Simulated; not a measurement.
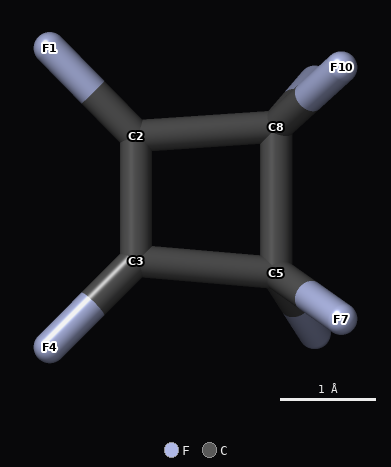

Figure 1. The structure (stick view, seen on its broad side; atoms are numbered from 1 in the order of the input).

# C4F6: frequency calculation

System: C4F6, SMILES FC1=C(F)C(F)(F)C1(F)F.
Method: HF/6-31G*, RHF.

The geometry was optimised with HF/6-31G*. Figures and captions count atoms from 1; the log counts them from 0 in places.

**Output**
```
Functional definition: HF
  name "HF"
  exchange = exact_x
  correlation = 0
1473 factors; integrals over basis functions are off by at most 2.1e-4 eV
mean field evaluation 1: about -20348.8254 eV, gradient 5.2e1 eV
mean field evaluation 2: about -20348.9768 eV, gradient 5.3e1 eV
mean field evaluation 4: about -20354.4096 eV, gradient 5.3e0 eV
mean field evaluation 8: about -20354.4946 eV, gradient 1.2e-1 eV
mean field -20354.49466225 eV, -748.0138820656 hartree, gradient 1.8e-5 eV, S^2 0.000000; 0 other end points of the search recorded, 0 dependent functions left out
the calculation of the forces begins
reference -20354.49466225 eV, -748.0138820656 hartree; 39, 39 occupied and 111, 111 virtual orbitals, 1473 factors
these checks for a lower state are left out or cut short: stability, starts, cluster_reference, orbital_swaps, neighbouring_geometries, increment
1473 factors; integrals over basis functions are off by at most 2.1e-4 eV
mean field evaluation 16: about -20354.4947 eV, gradient 4.9e-5 eV
mean field -20354.49465233 eV, -748.0138817011 hartree, gradient 3.0e-6 eV, S^2 0.000000; 0 other end points of the search recorded, 0 dependent functions left out
[... from here on the field's lines of each further geometry are left out, up to the last ...]
the calculation of the forces begins
reference -20354.49459203 eV, -748.0138794850 hartree; 39, 39 occupied and 111, 111 virtual orbitals, 1473 factors
these checks for a lower state are left out or cut short: stability, starts, cluster_reference, orbital_swaps, neighbouring_geometries, increment
1473 factors; integrals over basis functions are off by at most 2.1e-4 eV
mean field evaluation 192: about -20354.4946 eV, gradient 1.7e-6 eV
mean field -20354.49459195 eV, -748.0138794824 hartree, gradient 2.0e-6 eV, S^2 0.000000; 0 other end points of the search recorded, 0 dependent functions left out
the calculation of the forces begins
reference -20354.49459195 eV, -748.0138794824 hartree; 39, 39 occupied and 111, 111 virtual orbitals, 1473 factors
Total energy: -20354.49466225 eV, -748.0138820656 hartree
Atom 0 at    -0.072586    -2.305200     0.758456 Å, force     0.000223     0.000151     0.000312 eV/Å
Atom 1 at    -0.090286    -1.103584     0.269949 Å, force     0.000001     0.000745    -0.000256 eV/Å
Atom 2 at    -0.601749    -0.540426    -0.802972 Å, force     0.000434     0.000288     0.000591 eV/Å
Atom 3 at    -1.299476    -0.954305    -1.815254 Å, force     0.000005     0.000389    -0.000137 eV/Å
Atom 4 at    -0.092337     0.824102    -0.469540 Å, force    -0.000278    -0.000442    -0.000176 eV/Å
Atom 5 at    -1.007433     1.752719    -0.225776 Å, force     0.000217    -0.000156    -0.000378 eV/Å
Atom 6 at     0.800060     1.341269    -1.303394 Å, force    -0.000447    -0.000026     0.000029 eV/Å
Atom 7 at     0.507921     0.163180     0.789635 Å, force    -0.000127    -0.000519    -0.000135 eV/Å
Atom 8 at     0.024191     0.616857     1.938255 Å, force     0.000313    -0.000294    -0.000133 eV/Å
Atom 9 at     1.831675     0.205388     0.860631 Å, force    -0.000340    -0.000136     0.000283 eV/Å
Dipole moment:    -0.093122    -0.221223    -0.071725 e Å
Vibrations: 91.82 205.32 233.67 250.38 257.18 285.15 311.92 464.10 506.99 539.90 634.37 689.95 751.16 756.34 921.36 1085.53 1088.60 1323.58 1354.80 1370.87 1437.42 1571.21 1583.68 2041.04 cm⁻¹, zero-point energy 1.224737 eV
```

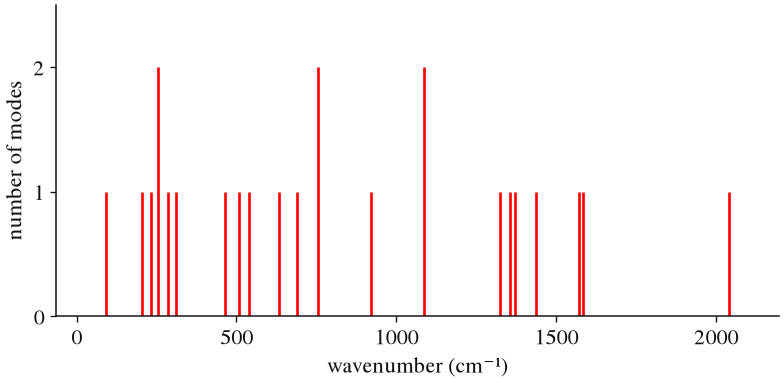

Figure 2. Harmonic vibrational wavenumbers from the force constants; neighbouring modes closer than 9 cm⁻¹ are counted in one stick. 24 modes from 92 to 2041 cm⁻¹, none imaginary.

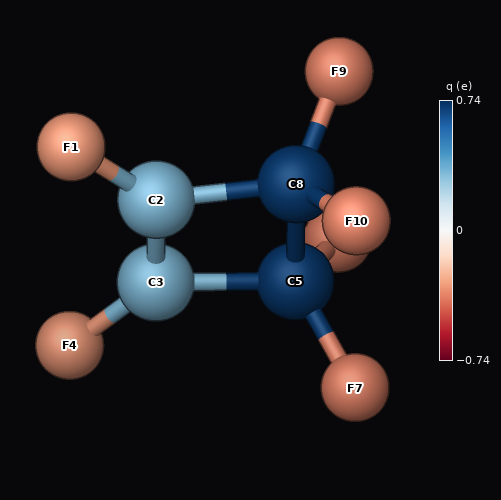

Figure 3. Mulliken charges, as the colour of each atom (ball-and-stick view, seen at a tilt; atoms are numbered from 1 in the order of the input). By element: F −0.36 to −0.31 and C +0.33 to +0.71 e.

This output came from the following input.

**The input**
```yaml
crystal:
  periodic: [false, false, false]
  atoms:
    - {symbol: F, position_ang: [-0.072586, -2.305200, 0.758456]}
    - {symbol: C, position_ang: [-0.090286, -1.103584, 0.269949]}
    - {symbol: C, position_ang: [-0.601749, -0.540426, -0.802972]}
    - {symbol: F, position_ang: [-1.299476, -0.954305, -1.815254]}
    - {symbol: C, position_ang: [-0.092337, 0.824102, -0.469540]}
    - {symbol: F, position_ang: [-1.007433, 1.752719, -0.225776]}
    - {symbol: F, position_ang: [0.800060, 1.341269, -1.303394]}
    - {symbol: C, position_ang: [0.507921, 0.163180, 0.789635]}
    - {symbol: F, position_ang: [0.024191, 0.616857, 1.938255]}
    - {symbol: F, position_ang: [1.831675, 0.205388, 0.860631]}
basis:
  gaussian:
    orbitals: "6-31G*"
hamiltonian:
  xc: hf
phonons:
  temperatures: {t_min: 298.15, t_max: 298.15, t_step: 1}
```

Run as:
```bash
dft run run.yaml --threads 1 --pin off --max-ram 3480MiB --events-out events.jsonl --progress --plain --runs-dir runs
```

**Results in brief**

| quantity | value |
| --- | --- |
| outcome | converged |
| total energy | −748.013882 hartree |
| basis functions | 150 |
| largest force | 0.001 eV/Å |
| zero-point energy | 0.045008 hartree |
| dipole moment | 1.20 D |
| wavenumbers, lowest and highest | 92 and 2041 cm⁻¹ |
| hardware | 1 thread of Arm Neoverse V2, 128 GiB of memory available, shared host |
| wall time | 2.8 min |
| peak memory | 0.4 GiB |
